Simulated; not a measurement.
# TaSiNi: one candidate of a structure search

Where does this trial cell of TaSiNi go when cell and atoms are let free?

Program: an electronic-structure code. Level of theory: DFT PBE, scalar-relativistic, plane waves, PAW. These are calculated values, not measurements.

## Step 1: Starting point

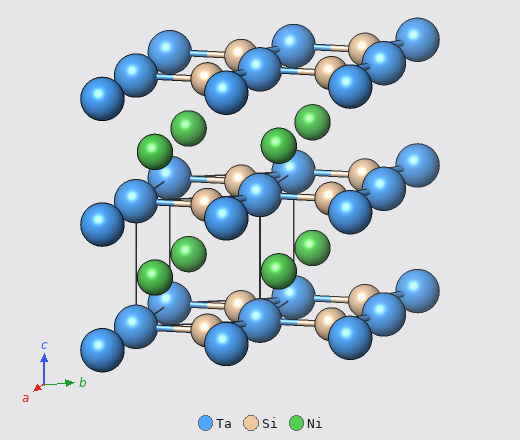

Start, viewed slightly off an axis; tantalum blue, silicon light orange, nickel green. 2×2×2 cells are drawn. Atoms on the faces are drawn again on the opposite ones.

As a file:

```
CELL_PARAMETERS angstrom
3.82157 0.00000 0.00000
-1.91079 3.30958 0.00000
0.00000 0.00000 3.81643
ATOMIC_POSITIONS crystal
Ta 0.00000 0.00000 0.00000
Si 0.33333 0.66667 0.00000
Ni 0.66667 0.33333 0.50000
```

The cell is invented: random cell by space group and Wyckoff sites (P-6m2, No. 187). Its size is a rough estimate.

## Step 2: Probe: one point on a coarse mesh

File input.yaml:

```yaml
crystal:
  lattice:
    - [3.82157109, 0.0, 0.0]
    - [-1.91078555, 3.30957765, 0.0]
    - [0.0, 0.0, 3.81643113]
  atoms:
    - { symbol: Ta, position: [0.0, 0.0, 0.0] }
    - { symbol: Si, position: [0.33333333, 0.66666667, 0.0] }
    - { symbol: Ni, position: [0.66666667, 0.33333333, 0.5], spin: 2.0 }
basis:
  ecutwfc: 420
kpoints:
  mp_grid: { grid: [6, 6, 4] }
hamiltonian:
  xc: pbe
scf:
  occupations: { method: gaussian, width: 0.1 }
  lower_state_search: "off"
output:
  forces: true
  stress: true
  eigenvalues: true
  populations: true
magnetization:
  spin_polarized: true
```

Launch:

```
> dft run input.yaml --threads 1 --pin off --max-ram 2560MiB --backend cpu --events-out ev --progress --plain --runs-dir out
```

The log of the run, cut to the lines that bear on the results:

```text
[...]
SCF converged after 20 iterations
Magnetization: 0.0000 μB (17.5000 up, 17.5000 down)
Absolute magnetization: 0.0000 μB (∫|ρ↑−ρ↓|, with the PAW one-centre terms)
Spin contamination: 0.0000 ħ² per cell (⟨S²⟩ above its minimum at these occupations)
Per-site moments (μB) at R_I (Å): [(2.062947192865472e-6, 0.9101338532423757), (2.201127241232407e-7, 0.9101338532423757), (3.4915307878208947e-6, 1.2033001749697005)]
Free energy (F): -16403.915208 eV
[...]
E sigma→0 (E₀):  -16403.905943 eV
Entropy (-TS):   -0.018531 eV (-6.177 meV/atom)
Fermi energy:    13.374309 eV
[...]
--- Forces (eV/Å), atoms counted from 1 ---
  atom   1  Ta    -0.00000000     0.00000000     0.00000000
  atom   2  Si    -0.00000000    -0.00000000     0.00000000
  atom   3  Ni    -0.00000000     0.00000000    -0.00000000
[...]
--- Stress (GPa, compression-positive) ---
       43.990156      -0.000000       0.000000
       -0.000000      43.990156      -0.000000
        0.000000      -0.000000     -20.013657
  P = ⅓ Tr σ = 22.6556 GPa (226.556 kbar)
--- Band table (eV; the first three rows and the last of 42) ---
[... band rows left out ...]
[...]
--- Löwdin populations: 3 sites ---
  site symbol       q [e]    m [muB]
     0     Ta     12.9831     0.0000
     1     Si      4.2390     0.0000
     2     Ni     17.5143     0.0000
  spilling = 0.007528 (of n_electrons = 35.000000)
```

Run time: 6.7 s. Hardware: 1 thread of Intel Xeon Platinum 8488C (Sapphire Rapids), shared host; peak memory 0.41 GiB.

By site:

```csv
atom,Löwdin electrons
Ta1,12.98
Si2,4.24
Ni3,17.51
```

The Löwdin counts miss 0.26 of the 35 electrons, which the atomic orbitals do not span, so they are no charges.

Read-out: pressure 22.7 GPa, largest force 0.00 eV/Å, gap on this mesh none (metal). A cheap, loose relaxation comes first.

[end of part 1 of 3]
